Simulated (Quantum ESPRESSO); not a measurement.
# Energy and gap at +3 % biaxial strain: 2H-CrTe2, 1 layer

Method. Quantum ESPRESSO 7.5 driven by ASE, PBE, GBRV ultrasoft, ESM (bc1); atomic heights clamped; cell area 10.500 Å² at zero strain.

```tsv
strain (%)	energy (meV a cell)	gap on the mesh (eV)
−3	103.80	0.616
−1.5	30.74	0.562
0	0.00	0.516
+1.5	6.74	0.476
```

To predict: What are energy and gap at +3 %, and how stiff is the sheet?

By hand: About zero, E'' = (30.74 + 6.74 − 2 × 0.00)/1.5² = 16.66 meV per %² and E' = (6.74 − 30.74)/3 = −8.00 meV per %. With E = A K ε², where K = (C11 + C22)/2 + C12 (C11 + C12 for a hexagonal sheet), K = 16.66 × 10/(2 × 10.500) × 16.02 = 127 N/m. The parabola gives E(+3 %) = 0.00 + 3 × (−8.00) + 4.5 × 16.66 = 51.0 meV. Continuing the last slope, the gap is 2 × 0.476 − 0.516 = 0.436 eV.

What the calculation gave: E = 46.5 meV and the gap 0.443 eV. The parabola misses by +4.4 meV, too high, since bonds soften under tension. The gap's line misses by −0.007 eV.

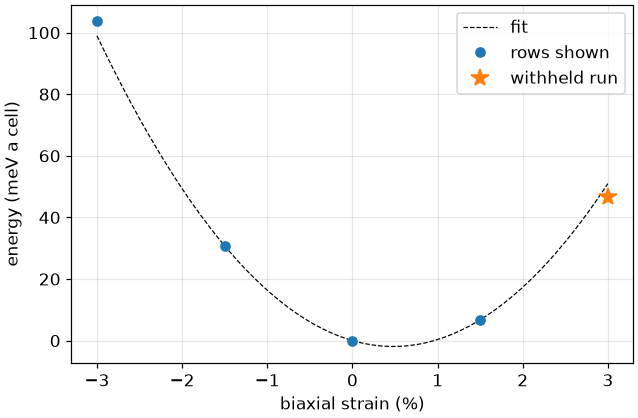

The rows shown, the fit and the withheld run.

**Limits.** Clamped heights stiffen sheets with several planes. Semilocal gap, no spin-orbit coupling.

Measured cost: 3.9 min on 4 MPI ranks of Arm Neoverse V1, shared host (Quantum ESPRESSO, whole script of 5 runs, PBE, CrTe2, k-mesh 12×12×1, cutoff 40 Ry).

[Logs are printed without paths, hosts, clocks, repeated set-up lines and the standing remarks that a program may print on its own settings, such as how far it seeks lower states.]
